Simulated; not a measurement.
**ClGaHN···CH₄: density, localisation and related maps**

Input

```
crystal:
  periodic: [false, false, false]
  atoms:
    - {symbol: Ga, position_ang: [-1.055250, -0.429227, -1.415842]}
    - {symbol: C, position_ang: [0.834474, 0.701492, 1.061753]}
    - {symbol: N, position_ang: [-0.725830, -1.957036, -0.707322]}
    - {symbol: H, position_ang: [0.586183, -0.347229, 0.883601]}
    - {symbol: Cl, position_ang: [-1.233393, 1.579631, -1.988400]}
    - {symbol: H, position_ang: [-0.070714, 1.284735, 1.235347]}
    - {symbol: H, position_ang: [1.378440, 1.115231, 0.211713]}
    - {symbol: H, position_ang: [1.466952, 0.761700, 1.947292]}
    - {symbol: H, position_ang: [-1.180861, -2.709296, -1.227942]}
basis:
  gaussian: {orbitals: def2-TZVPP}
hamiltonian: {xc: pbe0, dispersion: d4}
output: {orbitals: {seedname: orbitals}}
```

Run with:

```sh
dft run in.yaml --threads 4 --pin off --events-out ev --progress --plain --max-ram 9574MiB
```

The product side of a reaction path; geometry: PBE0-D4/def2-TZVP.

These are results of an electronic-structure code, RKS PBE0-D4/def2-TZVPP, not measurements.

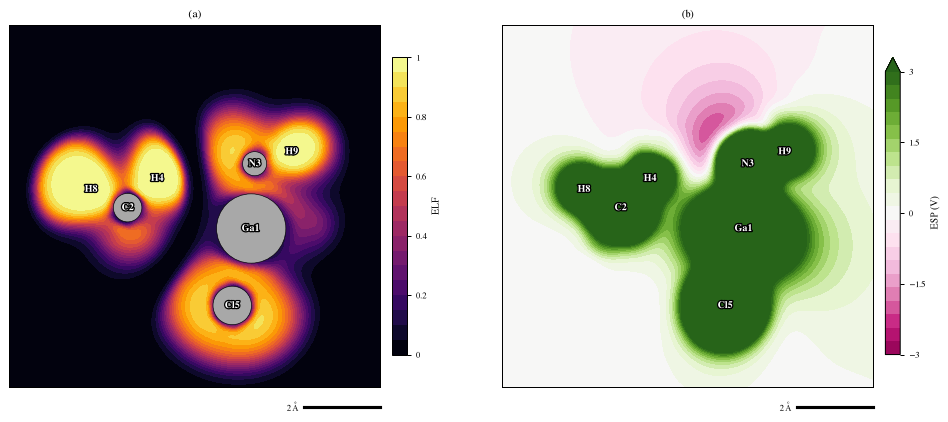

Figure 1. (a) ELF; (b) electrostatic potential on the plane of atoms H4, C2 and H8. Grey discs cover the atomic cores in the ELF map.

**Interpret the plot.**

The plane passes through Ga, C, N, H and Cl nuclei. Ga1···H4 (2.83 Å): the ELF dips to about 0 between them. Ga–N (1.72 Å): the ELF peaks at about 0.75 in the valence shell of N, 0.6 Å from its nucleus, and is about 0.30 at the midpoint. Ga–Cl (2.10 Å): the ELF peaks at about 0.80 in the valence shell of Cl, 0.9 Å from its nucleus, and is about 0.55 at the midpoint. N–H (1.02 Å): the ELF climbs to about 1 towards the hydrogen, as it does in any bond to H: an ordinary covalent bond to hydrogen. C–H (1.09 Å): the ELF climbs to about 1 towards the hydrogen: a covalent bond by its length. The ELF also peaks beside Cl5 and N3, away from the bonds: lone-pair regions. Outside the dense part of the complex the potential is most negative (−2.1 V) near N3.

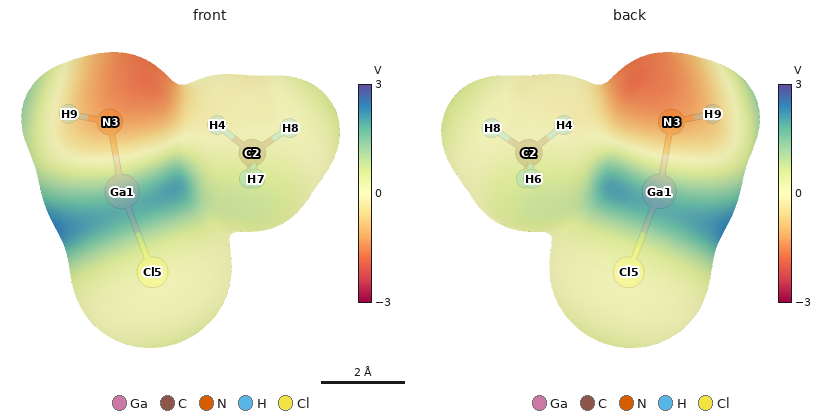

Figure 2. The electrostatic potential painted on the density surface at 0.002 e/bohr³, seen from the front and from behind; red is negative and blue positive.

**Where is the surface potential most negative and most positive?**

The most negative region (about −1.8 V) lies over N3, the most positive (about +2.4 V) over Ga1. N3 is a likely acceptor of a hydrogen bond.

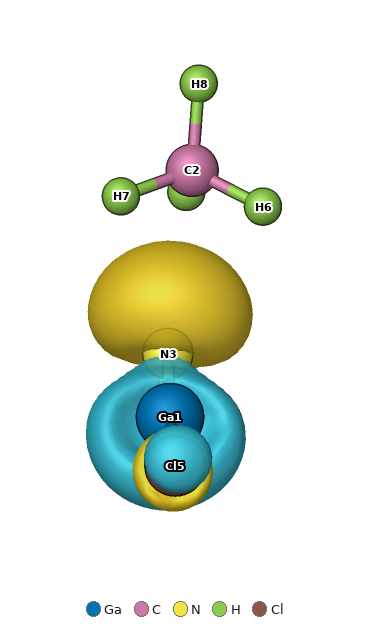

Figure 3. The HOMO−1 at ±0.15 Å⁻³ᐟ² (yellow and cyan are the two phases), seen at an oblique angle.

**Where does this orbital lie, and at what energy?**

By Hirshfeld shares it lies mainly on N3 (about 65 %), Ga1 (about 20 %), Cl5 (about 5 %) and H9 (about 5 %). Its energy is −7.97 eV.

Cost: the PBE0-D4/def2-TZVPP run behind this (9 atoms in its input) took 2.4 s (wall time) on 4 threads of AMD EPYC 7B13. The host was shared with other jobs. The program was a development build.
